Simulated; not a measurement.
C15H21CoS6 (Co(sacsac)3) (triplet)

```xyz
43

Co    0.5112   -0.4083    0.0672
S     0.0972   -0.6268    2.3856
C     0.9092    0.6097    3.2283
C     0.2200    1.1045    4.4793
C     2.1353    1.2000    2.8673
C     3.0236    0.8624    1.8316
C     4.3816    1.5229    1.8023
S     2.7534   -0.2419    0.5545
H    -0.4493    1.9569    4.2238
H    -0.4156    0.3165    4.9285
H     0.9485    1.4633    5.2353
H     2.5015    1.9795    3.5583
H     4.3346    2.4475    1.1859
H     5.1400    0.8655    1.3335
H     4.7227    1.8050    2.8183
S    -1.6067   -0.8552   -0.3233
C    -2.6361    0.4946   -0.4250
C    -4.1038    0.1432   -0.5450
C    -2.2972    1.8579   -0.3976
C    -1.0501    2.4930   -0.2588
C    -1.0264    4.0033   -0.3616
S     0.4738    1.7882    0.0007
H    -4.6153    0.8088   -1.2699
H    -4.2483   -0.9083   -0.8565
H    -4.6055    0.2753    0.4380
H    -3.1524    2.5470   -0.5173
H    -1.2356    4.3192   -1.4061
H    -0.0444    4.4186   -0.0681
H    -1.8117    4.4529    0.2809
S     0.8458   -2.6862    0.1470
C     0.1674   -3.4547   -1.2197
C    -0.2501   -4.8873   -0.9832
C    -0.0330   -2.9000   -2.4961
C     0.4205   -1.6776   -3.0256
C     0.1623   -1.3911   -4.4872
S     1.2509   -0.4549   -2.1788
H    -0.1844   -5.4921   -1.9096
H     0.3649   -5.3617   -0.1936
H    -1.3042   -4.9142   -0.6291
H    -0.5375   -3.5655   -3.2183
H     0.0685   -2.3240   -5.0785
H     0.9632   -0.7625   -4.9223
H    -0.7883   -0.8234   -4.5951
```

Geometry: PBE-D4/def2-SVP; ⟨S²⟩ = 2.13, above the pure value of 2.00.

Computed with an electronic-structure code, UKS PBE0-D4/def2-TZVP.

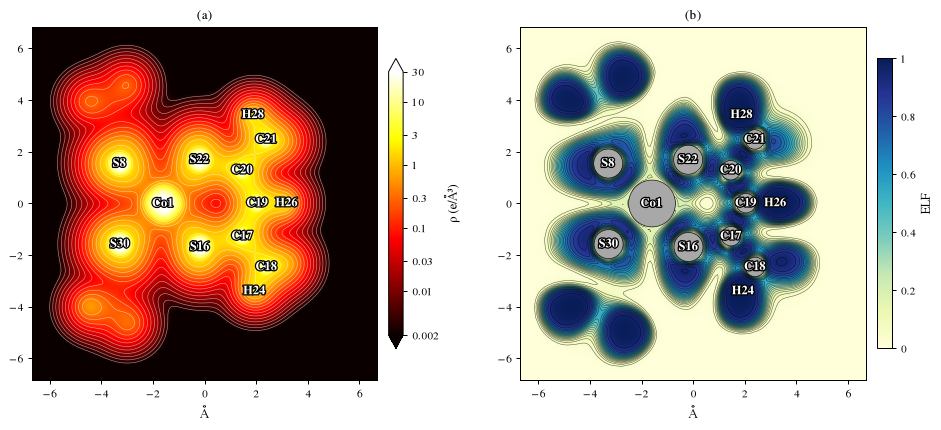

Figure 1. (a) total electron density; (b) electron localisation function on the plane of atoms Co1, S22 and C20. Grey discs cover the atomic cores in the ELF map.

### What does the map show?

- The section cuts through Co, S, C and H sites.
- C–C (1.41 Å): ρ at the midpoint is about 2.1 e/Å³; the ELF peaks at about 0.95 between the atoms; a covalent bond.
- C–S (1.70 Å): ρ is about 1.5 e/Å³ halfway; the ELF peaks at about 0.90 between the atoms; localised, covalent bonding.
- Co–S (2.20 Å): the density is about 0.66 e/Å³ at the midpoint; the ELF peaks at about 0.90 between the atoms.
- C–H (1.11 Å): ρ is about 1.9 e/Å³ halfway; the ELF climbs to about 1 towards the hydrogen, as it does in any bond to H; a covalent bond by its length.
- C–C (1.51 Å): ρ at the midpoint is about 1.7 e/Å³; the ELF peaks at about 0.95 between the atoms: a shared electron pair.

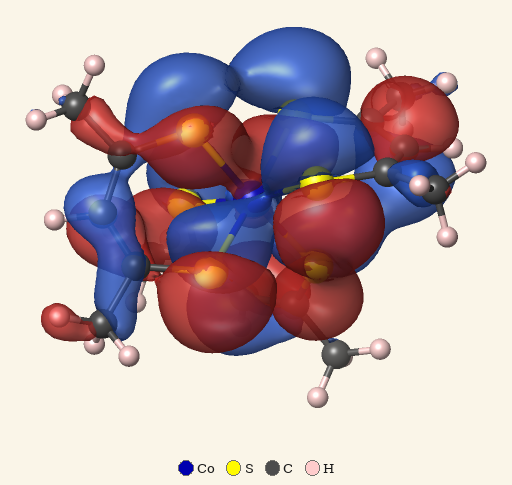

Figure 2. The HOMO−1 (β) at ±0.04 Å⁻³ᐟ² (blue and red are the two phases), seen at an oblique angle.

### What is the character of this orbital?

By Hirshfeld shares it lies mainly on S36 (about 20 %), S30 (about 15 %), S2 (about 15 %), S8 (about 10 %), S16 (about 5 %) and C33 (about 5 %). Its energy is −5.86 eV.

Cost: the PBE0-D4/def2-TZVP single point behind this (43 atoms in its input) took 27 s on one NVIDIA H100 GPU, with 2 threads of AMD EPYC 7R13. Launch command: `dft run in.yaml --threads 2 --pin off --events-out ev --progress --plain --max-ram 20480MiB --backend cuda --devices 0, --max-vram 18GiB`. The host and GPU were shared, and the program was a development build.
